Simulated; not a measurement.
# C6H24Ga3N3 ((Me2Ga-mu-NH2)3): what the fields show

```xyz
36

Ga    0.9834    0.4168    1.6887
C     2.2985   -0.9092    2.3829
C     0.6129    2.1422    2.6135
N    -0.7707   -0.5679    1.3869
Ga   -0.9607   -1.7981   -0.2201
C     0.7115   -2.8508   -0.4739
C    -2.7692   -2.6347   -0.1095
N    -1.0168   -0.4203   -1.7173
Ga   -0.0607    1.3673   -1.5292
C     0.7910    1.7737   -3.2877
C    -1.3330    2.6013   -0.6198
N     1.4300    0.8486   -0.2482
H     3.3043   -0.4504    2.4837
H     2.0065   -1.2680    3.3924
H     2.3936   -1.7963    1.7251
H     1.5332    2.7590    2.6887
H     0.2600    1.9645    3.6510
H    -0.1559    2.7470    2.0918
H    -1.5446    0.1131    1.3761
H    -0.9514   -1.1397    2.2260
H     0.6008   -3.5582   -1.3218
H     0.9483   -3.4535    0.4268
H     1.5964   -2.2150   -0.6837
H    -2.9912   -3.2330   -1.0178
H    -3.5731   -1.8763   -0.0031
H    -2.8448   -3.3224    0.7587
H    -2.0046   -0.2152   -1.9287
H    -0.6661   -0.8834   -2.5687
H     1.4240    2.6838   -3.2310
H     0.0267    1.9579   -4.0714
H     1.4369    0.9416   -3.6386
H    -1.8324    2.1383    0.2563
H    -0.8185    3.5148   -0.2574
H    -2.1273    2.9292   -1.3220
H     2.1037    1.6295   -0.2419
H     1.9592    0.0638   -0.6566
```

Geometry: PBE-D4/def2-SVP; not at a stationary point (largest force 0.6 eV/Å).

All numbers below come from RKS PBE0-D4/def2-TZVP.

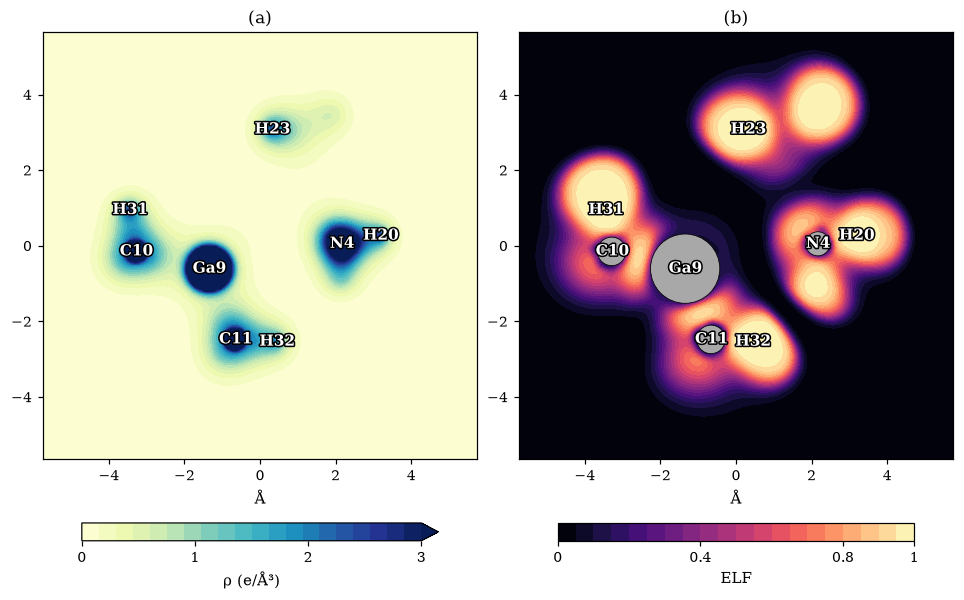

Figure 1. (a) total electron density; (b) electron localisation function on the plane of atoms C10, Ga9 and C11. Grey discs cover the atomic cores in the ELF map.

**Read the bonding off the picture.**

Atoms in the plane: N, Ga, C and H.
C–Ga (1.99 Å): ρ is about 0.75 e/Å³ halfway; the ELF peaks at about 0.90 in the valence shell of C, 0.7 Å from its nucleus, and is about 0.55 at the midpoint.
N–H (1.03 Å): the density is about 2.7 e/Å³ at the midpoint; the ELF climbs to about 1 towards the hydrogen, as it does in any bond to H; an ordinary covalent bond to hydrogen.
C–H (1.11 Å): ρ at the midpoint is about 1.9 e/Å³; the ELF climbs to about 1 towards the hydrogen: a covalent bond by its length.

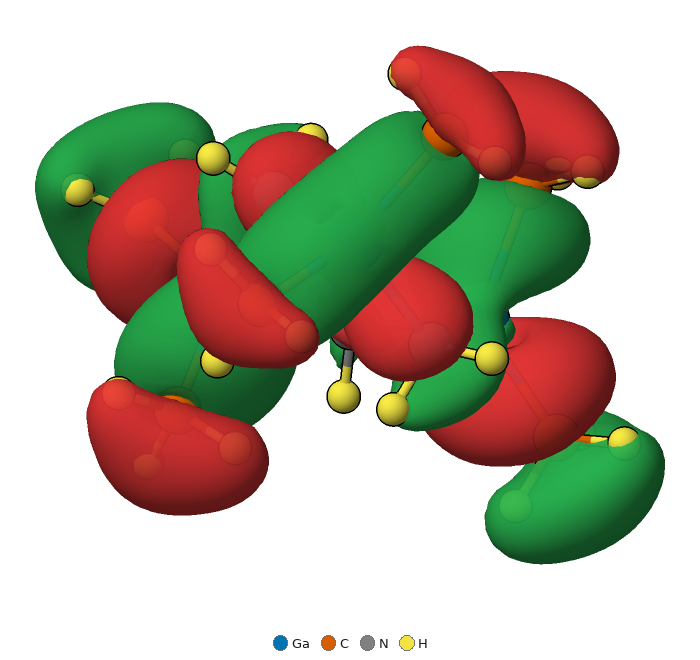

Figure 2. The HOMO−1 at ±0.05 Å⁻³ᐟ² (green and red are the two phases), seen from one side.

**Where does this orbital lie, and at what energy?**

It lies mainly on C7 (about 15 %), C10 (about 15 %), Ga9 (about 10 %), Ga5 (about 10 %), C6 (about 10 %) and C11 (about 10 %). Its energy is −7.21 eV.

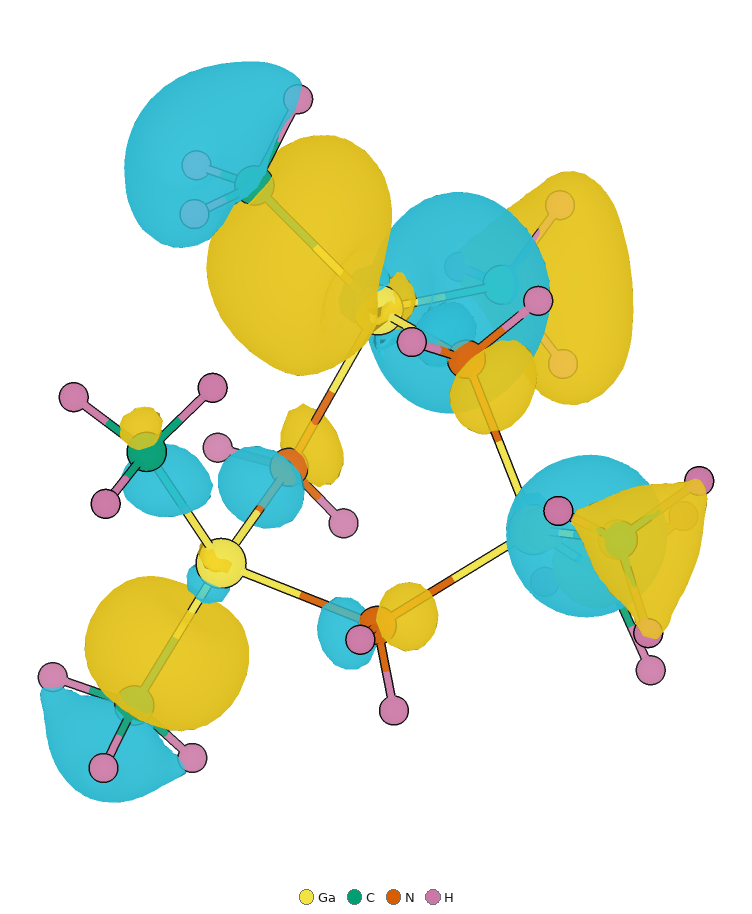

Figure 3. The HOMO at ±0.08 Å⁻³ᐟ² (yellow and cyan are the two phases), seen at a tilt.

**Describe this orbital and give its energy.**

Its weight (Hirshfeld) is mainly on C2 (about 20 %), C3 (about 20 %), Ga1 (about 15 %), C7 (about 5 %) and C10 (about 5 %). Its energy is −7.07 eV.

The PBE0-D4/def2-TZVP single point behind this (36 atoms in its input) took 6 s on one NVIDIA H100 GPU, with 2 threads of AMD EPYC 7R13. The command was `dft run in.yaml --threads 2 --pin off --events-out ev --progress --plain --max-ram 32768MiB --backend cuda --devices 0, --max-vram 18GiB`. The host and GPU were shared, and the program was a development build.
